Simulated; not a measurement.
# I(V) of Cu(111) / 2 layers graphene / Ni(111), part 2 of 3

Wanted: I(V), the biased transmission and the potential profile of Cu(111) / 2 layers graphene / Ni(111).

unnamed code; plane-wave DFT, PBE+D3(BJ), PAW files, collinear spin; relaxation of a short slab with its lowest layers held (the session's first sound run).

So far: The starting structure; Relaxing the junction's middle.

**2. Relaxing the junction's middle (continued)**

Step by step:

```
step  energy less that of the first step (eV)  largest force component (eV/Å)
   1                                   0.0000                          0.3031
   2                                  -0.0126                          0.2026
   3                                  -0.0214                          0.0523
   4                                  -0.0234                          0.0245
   5                                  -0.0260                          0.0219
   6                                  -0.0273                          0.0407
   7                                  -0.0275                          0.0171
   8                                  -0.0275                          0.0172
```

Forces are held to the 6 operations that the run works with; a distortion that breaks them can't arise in this run.

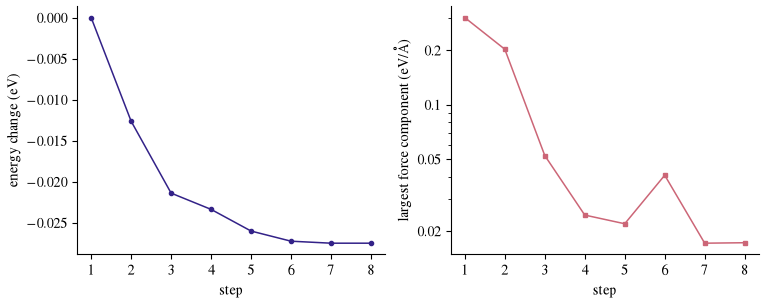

Energy and largest force along the relaxation.

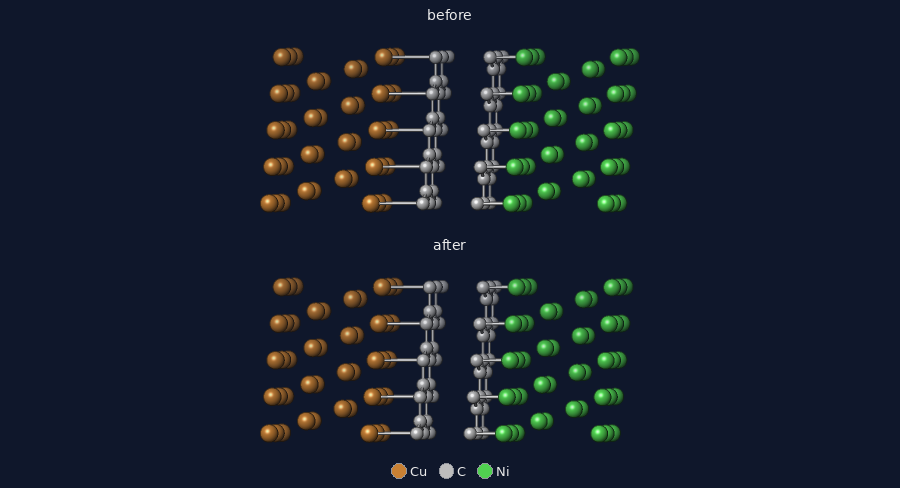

The structure before and after the relaxation, drawn at the same scale.

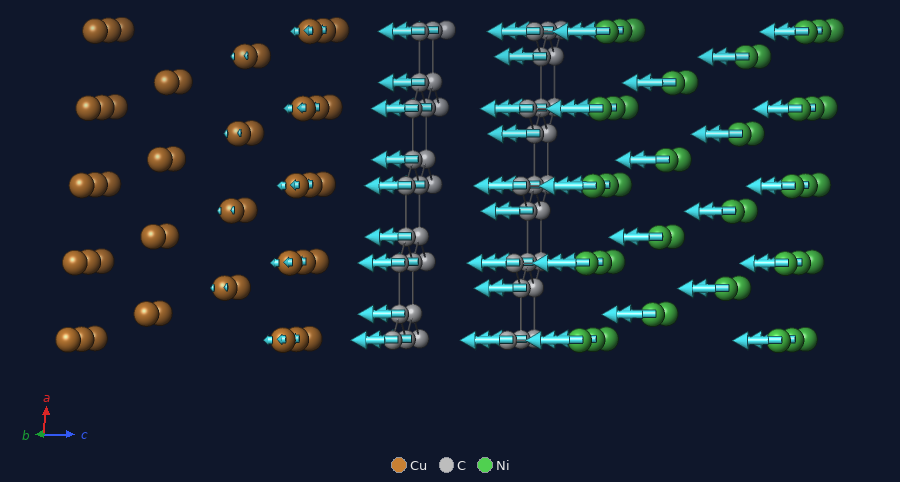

Displacements in the relaxation, exaggerated; the longest in the cell stands for 0.48 Å. Bonds to atoms that aren't drawn are left out. 4×2×1 cells are drawn. Some periodic images of atoms are drawn too.

The atoms that moved most (Å):

```
atom     dx     dy      dz  length
 Ni9  0.000  0.000  -0.478   0.478
Ni10  0.000  0.000  -0.445   0.445
  C7  0.000  0.000  -0.434   0.434
  C8  0.000  0.000  -0.429   0.429
Ni11  0.000  0.000  -0.417   0.417
Ni12  0.000  0.000  -0.393   0.393
  C5  0.000  0.000  -0.371   0.371
  C6  0.000  0.000  -0.369   0.369
```

Numbers from this step:

| Item | Value |
| --- | --- |
| free energy | -50864.8501 eV |
| energy at zero smearing | -50864.7075 eV |
| Fermi energy | 7.387 eV |
| magnetization | 2.483 μB |
| absolute magnetization | 2.864 μB |

The largest force component on a free atom ends at 0.017 eV/Å, under the tolerance of 0.03, after 8 steps.

**3. Under bias**

This step: plane-wave DFT, PBE, PAW files, collinear spin; density and current solved under bias between two reservoirs (Landauer), middle relaxed in a short slab, bulk layers laid on.

System of this step: Cu(111) / 2 layers graphene / Ni(111). The cell holds 31 atoms: 14 Cu, 4 C and 13 Ni. Cell: a = 2.556 Å, b = 2.556 Å, c = 72.539 Å, α = 90.0°, β = 90.0°, γ = 120.0°. It derives from C and Cu and Ni. Regions: left lead, 14 atoms (14 Cu); barrier, 4 atoms (4 C); right lead, 13 atoms (13 Ni). Vacuum lies along c.

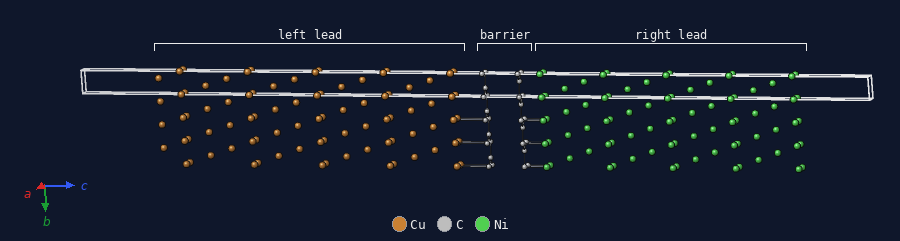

The cell of this step (copper orange, carbon light grey, nickel green). 1×4×1 cells are drawn. Some periodic images of atoms are drawn too.

input.yaml

```yaml
crystal:
  lattice:
    - [2.5561627297, 0.0, 0.0]
    - [-1.2780813649, 2.2137018601, 0.0]
    - [0.0, 0.0, 72.5394468847]
  atoms:
    - { symbol: Cu, position: [0.6666666667, 0.3333333333, 0.0964992194] }
    - { symbol: Cu, position: [0.0, 0.0, 0.1252711252] }
    - { symbol: Cu, position: [0.3333333333, 0.6666666667, 0.1540430309] }
    - { symbol: Cu, position: [0.6666666667, 0.3333333333, 0.1828149367] }
    - { symbol: Cu, position: [0.0, 0.0, 0.2115868424] }
    - { symbol: Cu, position: [0.3333333333, 0.6666666667, 0.2403587482] }
    - { symbol: Cu, position: [0.6666666667, 0.3333333333, 0.2691306539] }
    - { symbol: Cu, position: [0.0, 0.0, 0.2979025597] }
    - { symbol: Cu, position: [0.3333333333, 0.6666666667, 0.3266744654] }
    - { symbol: Cu, position: [0.6666666667, 0.3333333333, 0.3554463712] }
    - { symbol: Cu, position: [0.0, 0.0, 0.3842182769] }
    - { symbol: Cu, position: [0.3333333333, 0.6666666667, 0.4129901827] }
    - { symbol: Cu, position: [0.6666666667, 0.3333333333, 0.4411328546] }
    - { symbol: Cu, position: [0.0, 0.0, 0.4691438937] }
    - { symbol: C, position: [0.0, 0.0, 0.5095303195] }
    - { symbol: C, position: [0.3333333333, 0.6666666667, 0.5095667542] }
    - { symbol: C, position: [0.0, 0.0, 0.5548487666] }
    - { symbol: C, position: [0.6666666667, 0.3333333333, 0.5549190233] }
    - { symbol: Ni, position: [0.0, 0.0, 0.5831865523], spin: 1.0 }
    - { symbol: Ni, position: [0.3333333333, 0.6666666667, 0.6103044539], spin: 1.0 }
    - { symbol: Ni, position: [0.6666666667, 0.3333333333, 0.6369586654], spin: 1.0 }
    - { symbol: Ni, position: [0.0, 0.0, 0.6636128769], spin: 1.0 }
    - { symbol: Ni, position: [0.3333333333, 0.6666666667, 0.6902670884], spin: 1.0 }
    - { symbol: Ni, position: [0.6666666667, 0.3333333333, 0.7169213], spin: 1.0 }
    - { symbol: Ni, position: [0.0, 0.0, 0.7435755115], spin: 1.0 }
    - { symbol: Ni, position: [0.3333333333, 0.6666666667, 0.770229723], spin: 1.0 }
    - { symbol: Ni, position: [0.6666666667, 0.3333333333, 0.7968839345], spin: 1.0 }
    - { symbol: Ni, position: [0.0, 0.0, 0.823538146], spin: 1.0 }
    - { symbol: Ni, position: [0.3333333333, 0.6666666667, 0.8501923576], spin: 1.0 }
    - { symbol: Ni, position: [0.6666666667, 0.3333333333, 0.8768465691], spin: 1.0 }
    - { symbol: Ni, position: [0.0, 0.0, 0.9035007806], spin: 1.0 }
magnetization:
  spin_polarized: true
kpoints:
  mp_grid: { grid: [9, 9, 1] }
hamiltonian:
  xc: pbe
scf:
  occupations: { method: fermi_dirac, width: 0.1 }
  max_iter: 80
output:
  current_voltage:
    leads: [[4, 5], [25, 26]]
    bias: [0.5, -0.5, 1.0, -1.0]
    kmesh: [24, 24]
    de: 0.036
    electrode_ends: [13, 18]
  write_potential: true
  write_density: true
  volumetric_format: npy
  elf: true
```

Launch:

```
$ dft run input.yaml --threads 4 --pin off --max-ram 15360MiB --backend cpu --events-out ev --progress --plain --runs-dir out
```

Numbers of over 12 decimals in the logs are rounded to 6 here.

Output:

```text
[...]
Crystal: 31 atoms, lattice volume = 410.470 Å³
Basis set: ecut = 420 eV, 8193 PW (Γ)
Bands: 318, of which v1, the nominal top of the filled ones, is band 258 counted from 1 (257 counted from 0)
Symmetry: 6 space group operations
[...]
k-points: 12 of 81 (time reversal used)
[...]
Starting moments: Σ|m| = 13 μB on 13 of 31 sites
[...]
SCF iter   1: F=—  HF=-169667.300639 eV  |F-HF|=—  |Δ(HF+E_count)|=         —  Δρ=1.87e-1 (↑1.63e-1 ↓1.87e-1)  dr2=1.89e4  dr2_m=1.66e1  M=2.183 μB ∫|m|=2.604 μB  β_m=0.30  ethr=3.10e-3  ⟨swp⟩=6.2  Hψ=28970  notcnv=0  defer=485
[...]
SCF iter  21: F=-169670.078316 eV  HF=-169670.078316 eV  |F-HF|=3.60e-8  |Δ(HF+E_count)|=   5.97e-9  Δρ=7.76e-7 (↑6.64e-7 ↓7.76e-7)  dr2=3.67e-8  dr2_m=1.08e-9  M=7.723 μB ∫|m|=8.893 μB  ethr=1.12e-11  ⟨swp⟩=12.0  Hψ=39365  notcnv=0
SCF 1 converged in 21 iterations: F = -169670.078316 eV  dr2 = 3.67e-8
[...]
bias +0 V, iteration  1: dr2 1.85e-1 eV, mean Fermi level 12.9158 eV
bias +0 V, iteration  2: dr2 1.01e-1 eV, mean Fermi level 12.9158 eV
bias +0 V, iteration  3: dr2 3.32e-2 eV, mean Fermi level 12.9169 eV
bias +0 V, iteration  4: dr2 1.82e-2 eV, mean Fermi level 12.9166 eV
bias +0 V, iteration  5: dr2 2.84e-2 eV, mean Fermi level 12.9175 eV
bias +0 V, iteration  6: dr2 1.73e-2 eV, mean Fermi level 12.9175 eV
bias +0 V, iteration  7: dr2 6.48e-3 eV, mean Fermi level 12.9177 eV
bias +0 V, iteration  8: dr2 2.05e-3 eV, mean Fermi level 12.9183 eV
bias +0 V, iteration  9: dr2 3.87e-4 eV, mean Fermi level 12.9186 eV
bias +0 V, iteration 10: dr2 3.89e-4 eV, mean Fermi level 12.9184 eV
bias +0 V, iteration 11: dr2 2.68e-4 eV, mean Fermi level 12.9185 eV
bias +0 V, iteration 12: dr2 1.27e-4 eV, mean Fermi level 12.9182 eV
bias +0 V, iteration 13: dr2 1.89e-5 eV, mean Fermi level 12.9184 eV
bias +0 V, iteration 14: dr2 1.55e-5 eV, mean Fermi level 12.9184 eV
bias +0 V, iteration 15: dr2 1.26e-5 eV, mean Fermi level 12.9184 eV
bias +0 V, iteration 16: dr2 1.05e-5 eV, mean Fermi level 12.9185 eV
bias +0 V, iteration 17: dr2 2.75e-6 eV, mean Fermi level 12.9184 eV
bias +0 V, iteration 18: dr2 6.74e-7 eV, mean Fermi level 12.9184 eV
bias +0 V, iteration 19: dr2 2.29e-7 eV, mean Fermi level 12.9184 eV
bias +0 V, iteration 20: dr2 1.20e-7 eV, mean Fermi level 12.9184 eV
bias +0 V, iteration 21: dr2 1.06e-7 eV, mean Fermi level 12.9184 eV
bias +0 V, iteration 22: dr2 1.95e-7 eV, mean Fermi level 12.9185 eV
bias +0 V, iteration 23: dr2 6.89e-8 eV, mean Fermi level 12.9184 eV
bias +0.5 V, iteration  1: dr2 3.45e2 eV, mean Fermi level 13.0968 eV
bias +0.5 V, iteration  2: dr2 8.28e1 eV, mean Fermi level 12.9980 eV
bias +0.5 V, iteration  3: dr2 2.15e0 eV, mean Fermi level 12.9378 eV
bias +0.5 V, iteration  4: dr2 6.93e-1 eV, mean Fermi level 12.8822 eV
bias +0.5 V, iteration  5: dr2 8.77e-1 eV, mean Fermi level 12.8970 eV
bias +0.5 V, iteration  6: dr2 8.03e-2 eV, mean Fermi level 12.9036 eV
bias +0.5 V, iteration  7: dr2 4.77e-2 eV, mean Fermi level 12.9123 eV
bias +0.5 V, iteration  8: dr2 1.89e-2 eV, mean Fermi level 12.9100 eV
bias +0.5 V, iteration  9: dr2 1.14e-3 eV, mean Fermi level 12.9107 eV
bias +0.5 V, iteration 10: dr2 3.13e-3 eV, mean Fermi level 12.9089 eV
bias +0.5 V, iteration 11: dr2 3.27e-3 eV, mean Fermi level 12.9103 eV
bias +0.5 V, iteration 12: dr2 1.52e-3 eV, mean Fermi level 12.9092 eV
bias +0.5 V, iteration 13: dr2 1.62e-4 eV, mean Fermi level 12.9097 eV
bias +0.5 V, iteration 14: dr2 6.84e-5 eV, mean Fermi level 12.9095 eV
bias +0.5 V, iteration 15: dr2 1.73e-5 eV, mean Fermi level 12.9096 eV
bias +0.5 V, iteration 16: dr2 1.37e-5 eV, mean Fermi level 12.9097 eV
bias +0.5 V, iteration 17: dr2 7.72e-6 eV, mean Fermi level 12.9097 eV
[...]
bias -1 V, iteration  7: dr2 1.89e-3 eV, mean Fermi level 12.9271 eV
bias -1 V, iteration  8: dr2 8.39e-5 eV, mean Fermi level 12.9271 eV
bias -1 V, iteration  9: dr2 2.74e-4 eV, mean Fermi level 12.9270 eV
bias -1 V, iteration 10: dr2 2.25e-4 eV, mean Fermi level 12.9272 eV
bias -1 V, iteration 11: dr2 4.44e-5 eV, mean Fermi level 12.9271 eV
bias -1 V, iteration 12: dr2 3.29e-6 eV, mean Fermi level 12.9271 eV
bias -1 V, iteration 13: dr2 9.58e-6 eV, mean Fermi level 12.9271 eV
bias -1 V, iteration 14: dr2 1.29e-5 eV, mean Fermi level 12.9271 eV
bias -1 V, iteration 15: dr2 2.29e-6 eV, mean Fermi level 12.9271 eV
bias -1 V, iteration 16: dr2 1.08e-6 eV, mean Fermi level 12.9271 eV
bias -1 V, iteration 17: dr2 4.13e-7 eV, mean Fermi level 12.9271 eV
bias -1 V, iteration 18: dr2 6.24e-8 eV, mean Fermi level 12.9271 eV
transmission: 513 of 5124 steps passed
transmission: 1026 of 5124 steps passed
[...]
transmission: 5368 of 5368 steps passed
[...]
SCF converged after 21 iterations
Magnetization: 7.7230 μB (261.8615 up, 254.1385 down)
Absolute magnetization: 8.9030 μB (∫|ρ↑−ρ↓|, with the PAW one-centre terms)
[...]
Per-site moments (μB) at R_I (Å): [(-3.6456800932446727e-7, 1.054417), (-8.719461163273007e-7, 1.054417), (-9.452277054427932e-7, 1.054417), (-4.800979132508653e-7, 1.054417), (-5.131416600082e-7, 1.054417), (-2.439638747245684e-6, 1.054417), (-4.951890844029937e-8, 1.054417), (2.1574234479236354e-7, 1.054417), (2.3983133063067087e-6, 1.054417), (-4.779836407136837e-6, 1.054417), (-8.139336489541505e-6, 1.054417), (- [...]
Free energy (F): -169670.078316 eV
[...]
Internal energy: -169669.230845 eV  (E = F + TS)
E sigma→0 (E₀):  -169669.654581 eV
Entropy (-TS):   -0.847472 eV (-27.338 meV/atom)
Fermi energy:    12.912634 eV
[...]
--- Band table (eV; the first three rows and the last of 24) ---
  k-point 0 ↑: bands = [... 254 lower, 11.6365, 11.6365, 11.6863, 11.6863, 11.6970, 11.6970, 11.7297, 11.7297, ... 56 higher]
  k-point 1 ↑: bands = [... 254 lower, 11.6735, 11.7043, 11.7207, 11.7386, 11.7607, 11.8006, 11.8015, 11.8051, ... 56 higher]
  k-point 2 ↑: bands = [... 254 lower, 11.7455, 11.8104, 11.8640, 11.9003, 11.9636, 11.9979, 12.0631, 12.0963, ... 56 higher]
  k-point 11 ↓: bands = [... 254 lower, 16.1126, 16.1224, 16.1515, 16.1652, 16.1909, 16.2485, 16.2711, 16.3205, ... 56 higher]
--- Current–voltage curve ---
  leads      : [4, 5] from 7.00 to 29.96 and [25, 26] from 44.27 to 65.54 Å, reservoirs outside 21.61 and 52.01
  electrodes : end at 34.03 and 42.30 Å
  density    : 338 bands, filled at a thermal energy of 1.000e-1 eV; current at 300 K
  bias (V)   current (A)   every other point   every other energy   edges, levels   drop (V)   electrons moved   misfit (meV)   iterations
        +0      0.0000e0            0.0000e0             0.0000e0        0.0000e0     +0.000            0.00e0           58.5   23
      +0.5     3.7390e-7           3.7380e-7            3.7357e-7       1.9899e-9     +0.495           5.47e-3           58.5   23
      -0.5    -4.1244e-7          -3.8021e-7           -4.1158e-7       3.4476e-9     -0.489          -5.20e-3           59.3   14
        +1     6.5941e-7           6.9409e-7            6.5930e-7       1.0715e-9     +0.991           9.92e-3           58.6   20
        -1    -9.5788e-7          -9.2617e-7           -9.5968e-7       3.2465e-8     -0.973          -9.92e-3           62.0   18
  At 0 V the conductance is 7.8578e-7 S, 1.3886e13 S/m².
```

The job ended after 64 min (4 threads of Arm Neoverse V2, shared host; peak memory 5.7 GiB; 4.2 h of CPU time).

Numbers from this step:

- free energy: -169670.0783 eV
- energy at zero smearing: -169669.6546 eV
- Fermi energy: 12.91 eV
- magnetization: 7.723 μB
- absolute magnetization: 8.903 μB
- conductance at 0 V: 1.39e13 S/m²
- conductance at 0 V per cell: 0.01014 G₀
- current at 0.5 V: 3.74e-7 A
- voltage drop at 0.5 V: 0.4953 V
- current at -0.5 V: -4.12e-7 A
- voltage drop at -0.5 V: -0.4894 V
- current at 1 V: 6.59e-7 A
- voltage drop at 1 V: 0.9909 V
- current at -1 V: -9.58e-7 A
- voltage drop at -1 V: -0.9735 V
- cell area: 5.659 Å²

Cell area 5.659 Å². Current through one cell against bias:

```
bias (V)  I (μA)  current ampere up (μA)  current_ampere down (μA)
  -1.000  -0.958                  -0.491                    -0.467
  -0.500  -0.412                  -0.202                    -0.210
   0.000       0                       0                         0
   0.500   0.374                   0.158                     0.216
   1.000   0.659                   0.326                     0.333
```

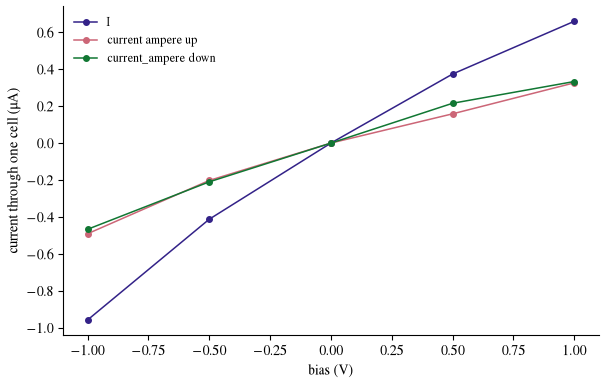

Current through one cell, plotted against bias.

Curves for up to five of the biases; the window between the two Fermi levels is ±V/2. The transmission per spin, zone mean, spin up by energy, zero at the mean Fermi level; read off at these points:

```
energy (eV)      0 V    0.5 V   -0.5 V      1 V     -1 V
       -0.6        -        -        -  0.00709  0.00661
       -0.4        -  0.00749   0.0108  0.00721  0.00918
       -0.2  0.00762  0.00741   0.0226  0.00730   0.0109
        0.0  0.00751  0.00845  0.00664  0.00833   0.0211
        0.2  0.00858  0.00932  0.00785  0.00921  0.00678
        0.4        -   0.0104  0.00814  0.00983  0.00868
        0.6        -        -        -   0.0125  0.00885
```

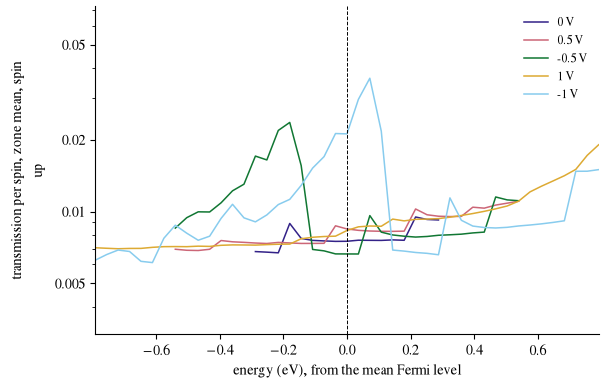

Transmission per spin, zone mean, spin up against energy.

Curves for up to five of the biases; the window between the two Fermi levels is ±V/2. The transmission per spin, zone mean, spin down by energy, zero at the mean Fermi level; read off at these points:

```
energy (eV)      0 V    0.5 V   -0.5 V      1 V     -1 V
      -0.70        -        -        -  0.00637  0.00519
      -0.60        -        -        -  0.00766  0.00477
      -0.54        -  0.00700  0.00573   0.0111  0.00414
      -0.50        -  0.00776  0.00588  0.00853  0.00455
      -0.40        -  0.00823  0.00554  0.00862  0.00579
      -0.30        -  0.00908  0.00670  0.00810  0.00671
      -0.20  0.00819   0.0108  0.00722  0.00860  0.00708
      -0.10  0.00941   0.0121  0.00753  0.00865  0.00679
       0.00   0.0127   0.0122  0.00902  0.00765  0.00768
       0.04   0.0136   0.0147  0.00940  0.00763  0.00860
       0.10   0.0174   0.0113   0.0115  0.00856  0.00946
       0.20   0.0210  0.00803   0.0165  0.00863   0.0112
       0.25   0.0319  0.00780   0.0279  0.00864   0.0115
       0.30        -  0.00788   0.0274  0.00881   0.0179
       0.40        -  0.00940   0.0348  0.00929   0.0188
       0.47        -  0.00933   0.0494   0.0101   0.0512
       0.50        -  0.00940   0.0487   0.0101   0.0554
       0.60        -        -        -   0.0111   0.0587
       0.70        -        -        -   0.0122   0.0816
```

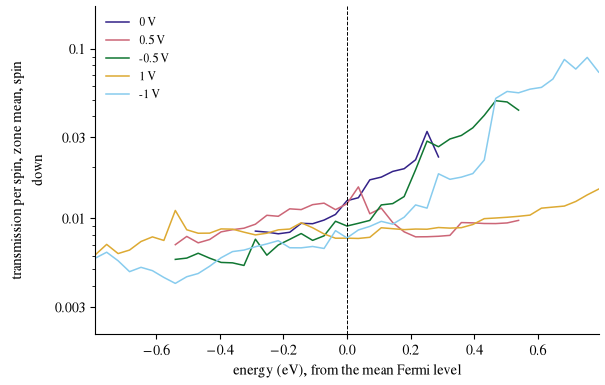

Transmission per spin, zone mean, spin down against energy.

Table of open channels of the leads at 0 V, zone mean by energy, zero at the Fermi level:

```
energy (eV)  channels left up  channels_left down  channels right up  channels_right down
     -0.288             0.797               0.797              0.580                 1.54
     -0.252             0.797               0.797              0.601                 1.55
     -0.216             0.797               0.797              0.601                 1.66
     -0.180             0.786               0.786              0.663                 1.58
     -0.144             0.786               0.786              0.663                 1.66
     -0.108             0.786               0.786              0.653                 1.76
     -0.072             0.786               0.786              0.653                 1.79
     -0.036             0.786               0.786              0.653                 1.89
      0.000             0.786               0.786              0.674                 1.92
      0.036             0.786               0.786              0.674                 2.05
      0.072             0.807               0.807              0.674                 2.18
      0.108             0.807               0.807              0.674                 2.26
      0.144             0.807               0.807              0.694                 2.12
      0.180             0.807               0.807              0.694                 2.02
      0.216             0.786               0.786              0.736                 1.73
      0.252             0.807               0.807              0.736                 1.60
      0.288             0.807               0.807              0.736                 1.43
```

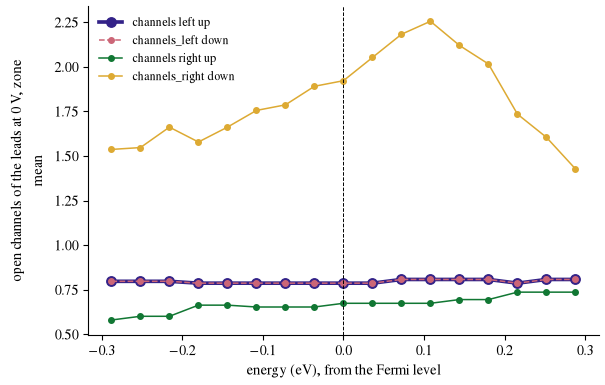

Open channels of the leads at 0 V, zone mean, plotted against energy.

(Continued in part 3 of 3.)

[Logs are printed without paths, hosts, clocks, repeated set-up lines and the standing remarks that a program may print on its own settings, such as how far it seeks lower states.]

[Hosts, paths, dates, database ids (printed as entryN), source tags and the programs' standing remarks are cut or masked in the printed files.]
